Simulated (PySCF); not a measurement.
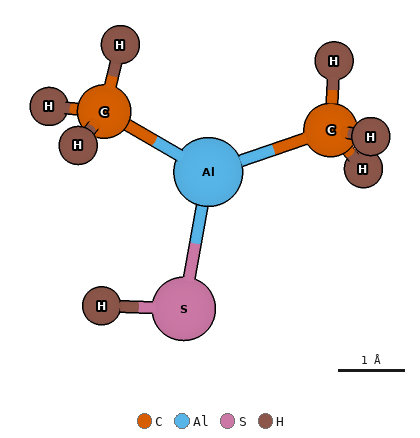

The starting structure (ball-and-stick view, seen at a tilt). Sticks mark near contacts.

C$_{2}$H$_{7}$AlS: geometry relaxation

System: C$_{2}$H$_{7}$AlS.
Method: PBE0-D3(BJ)/def2-SVPD geometry optimisation, gas phase (PySCF 2.14.0).

The input:
```
{"job": {"xc": "PBE0", "basis": "def2-SVPD", "d3": "d3bj", "grid": 2, "kind": "geom"}, "charge": 0, "multiplicity": 1}
C     -0.174672     0.652233     1.637585
Al    -0.190694     0.021771    -0.250693
C      1.166108    -0.993088    -1.284162
S     -2.029756     0.525653    -1.379233
H      0.754127     0.371484     2.141097
H     -0.264424     1.741987     1.720153
H     -0.996219     0.232965     2.230415
H      1.021516    -0.843081    -2.361162
H      2.193767    -0.700247    -1.047768
H      1.102870    -2.072502    -1.109702
H     -2.582622     1.062825    -0.296530
```

The first line tells a small driver script what to run in PySCF; the rest is the geometry in Å.

Command:
```bash
OMP_NUM_THREADS=1 python <driver script> task.json out
```

What the program printed:
```
step   0  E = -720.51034841  max force = 0.010023
step   1  E = -720.51200151  max force = 0.004035
step   2  E = -720.51222608  max force = 0.001079
step   3  E = -720.51224609  max force = 0.000401
step   4  E = -720.51225681  max force = 0.000352
optimisation converged
```

Trajectory as extended XYZ (Å, eV, eV/Å), 5 frames, from step=0 to step=4:
```
11
Properties=species:S:1:pos:R:3:forces:R:3 step=0 energy=-19606.08522
C    -0.1747    0.6522    1.6376    0.1464  -0.2510  -0.5154
Al   -0.1907    0.0218   -0.2507    0.0666  -0.0302   0.0951
C     1.1661   -0.9931   -1.2842   -0.3541   0.3713   0.2692
S    -2.0298    0.5256   -1.3792    0.3821  -0.3066  -0.4327
H     0.7541    0.3715    2.1411    0.2493  -0.0705   0.1535
H    -0.2644    1.7420    1.7202   -0.0248   0.1872  -0.1149
H    -0.9962    0.2330    2.2304   -0.1841  -0.1324  -0.0008
H     1.0215   -0.8431   -2.3612   -0.0626   0.0535  -0.1339
H     2.1938   -0.7003   -1.0478    0.2171   0.0910   0.0905
H     1.1029   -2.0725   -1.1097   -0.0794  -0.2242   0.1105
H    -2.5826    1.0628   -0.2965   -0.3565   0.3117   0.4790
11
Properties=species:S:1:pos:R:3:forces:R:3 step=1 energy=-19606.13021
C    -0.1093    0.5960    1.5837   -0.0852   0.0220  -0.0076
Al   -0.2585    0.0431   -0.2875    0.2075  -0.0558   0.1342
C     1.1384   -0.9493   -1.2266   -0.0860   0.0316  -0.1475
S    -2.0950    0.5436   -1.4037   -0.0542   0.0510   0.1398
H     0.8426    0.2929    2.0444    0.0359  -0.0300  -0.0375
H    -0.1864    1.6907    1.6847   -0.0240   0.0137   0.0042
H    -0.9184    0.1679    2.1974   -0.0258   0.0135   0.0018
H     1.0573   -0.8422   -2.3192    0.0097  -0.0234  -0.0190
H     2.1515   -0.6300   -0.9357   -0.0147   0.0282   0.0459
H     1.0741   -2.0287   -1.0095   -0.0192   0.0002   0.0297
H    -2.6964    1.1157   -0.3278    0.0561  -0.0510  -0.1440
11
Properties=species:S:1:pos:R:3:forces:R:3 step=2 energy=-19606.13632
C    -0.1226    0.6048    1.5984    0.0090  -0.0101   0.0189
Al   -0.2280    0.0341   -0.2677    0.0206   0.0038   0.0287
C     1.1391   -0.9544   -1.2464   -0.0076   0.0072  -0.0555
S    -2.0640    0.5293   -1.3872   -0.0161   0.0012   0.0006
H     0.8255    0.3097    2.0736    0.0032   0.0012   0.0089
H    -0.2111    1.7002    1.6890    0.0002  -0.0079  -0.0144
H    -0.9411    0.1768    2.2003    0.0006  -0.0038  -0.0186
H     1.0406   -0.8443   -2.3378   -0.0079   0.0024   0.0237
H     2.1563   -0.6381   -0.9658    0.0079  -0.0030   0.0091
H     1.0725   -2.0337   -1.0285    0.0007   0.0014   0.0201
H    -2.6673    1.1155   -0.3277   -0.0106   0.0076  -0.0215
11
Properties=species:S:1:pos:R:3:forces:R:3 step=3 energy=-19606.13686
C    -0.1212    0.6032    1.6011    0.0206  -0.0137   0.0153
Al   -0.2250    0.0338   -0.2646   -0.0110   0.0133   0.0096
C     1.1394   -0.9535   -1.2469    0.0053   0.0009  -0.0195
S    -2.0620    0.5257   -1.3879    0.0082  -0.0076  -0.0087
H     0.8262    0.3096    2.0789   -0.0070   0.0041   0.0043
H    -0.2121    1.6982    1.6895   -0.0004  -0.0007  -0.0058
H    -0.9415    0.1736    2.1992   -0.0031  -0.0033  -0.0079
H     1.0363   -0.8453   -2.3374   -0.0040  -0.0007   0.0050
H     2.1572   -0.6365   -0.9686    0.0000  -0.0028  -0.0006
H     1.0736   -2.0320   -1.0242    0.0015   0.0010   0.0097
H    -2.6711    1.1231   -0.3390   -0.0103   0.0094  -0.0014
11
Properties=species:S:1:pos:R:3:forces:R:3 step=4 energy=-19606.13715
C    -0.1200    0.6007    1.6054    0.0104  -0.0093  -0.0012
Al   -0.2222    0.0349   -0.2614   -0.0181   0.0122  -0.0026
C     1.1401   -0.9524   -1.2471    0.0019  -0.0011   0.0107
S    -2.0578    0.5224   -1.3915    0.0164  -0.0038  -0.0045
H     0.8257    0.3084    2.0872   -0.0048   0.0011   0.0008
H    -0.2132    1.6956    1.6926   -0.0015   0.0019   0.0029
H    -0.9430    0.1692    2.1980   -0.0035  -0.0004   0.0013
H     1.0309   -0.8489   -2.3371   -0.0006  -0.0039  -0.0049
H     2.1586   -0.6335   -0.9737   -0.0008   0.0013  -0.0064
H     1.0764   -2.0295   -1.0169    0.0016  -0.0003  -0.0001
H    -2.6757    1.1329   -0.3553   -0.0009   0.0023   0.0042
```

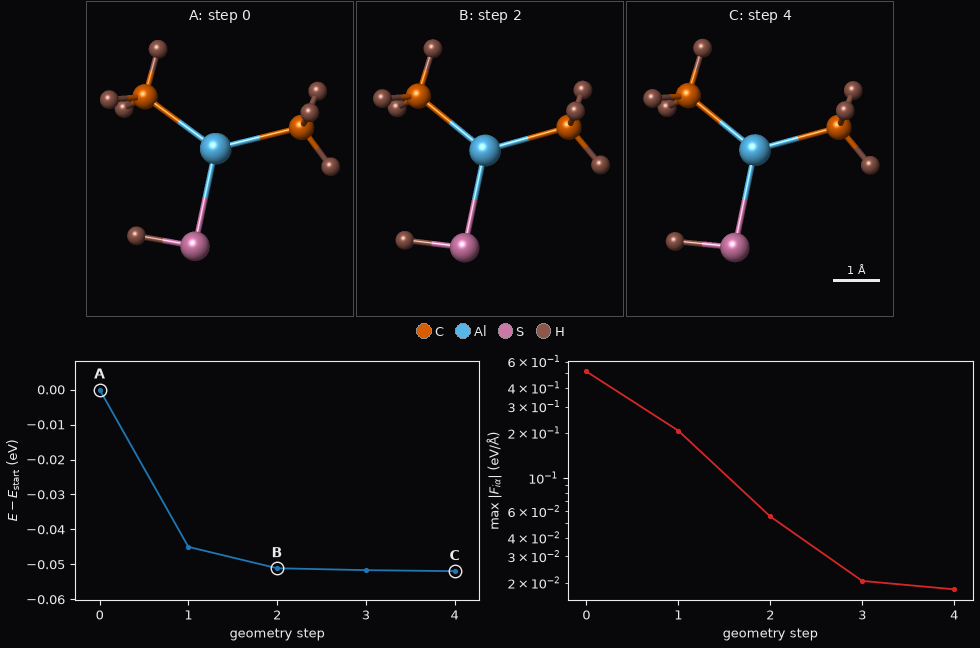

Frames of the relaxation (ball-and-stick view, seen at a tilt) above the curves, on which the letters mark them (steps are counted from 0).

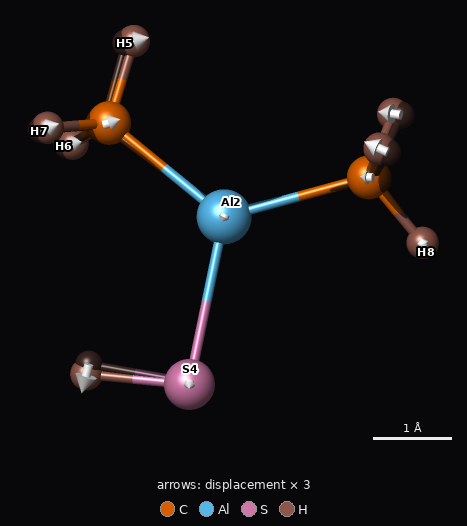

Start (faint) and end (solid) with the displacements as white arrows, magnified 3 times (ball-and-stick view, seen at a tilt). The two geometries are laid on each other by the best rigid fit. After 4 geometry steps the energy has fallen by 0.052 eV. The largest force component goes from 0.52 to 0.018 eV/Å. H11 moves most after the best rigid fit: 0.13 Å. By element the largest moves are H 0.13 Å, C 0.08 Å, Al 0.04 Å, S 0.03 Å. Among the contacts that change: C1–Al2 1.991 → 1.953 Å, Al2–C3 1.985 → 1.950 Å, S4–H11 1.329 → 1.352 Å, C1–H5 1.093 → 1.101 Å. Among the angles that change: C1–Al2–C3 130.6° → 126.4°, Al2–S4–H11 91.3° → 95.0°, C1–Al2–S4 114.7° → 117.9°. (Atoms are counted from 1 in the order of the input.)

Summary:

| quantity | value |
| --- | --- |
| outcome | converged |
| total energy | −720.512257 hartree |
| dipole moment | 1.84 D |
| point group | C1 |
| hardware | 1 CPU thread, shared host |
| wall time | 64 s |
| peak memory | 0.59 GiB |

Hardware used: one thread of Arm Neoverse N1. The machine was shared with other jobs.
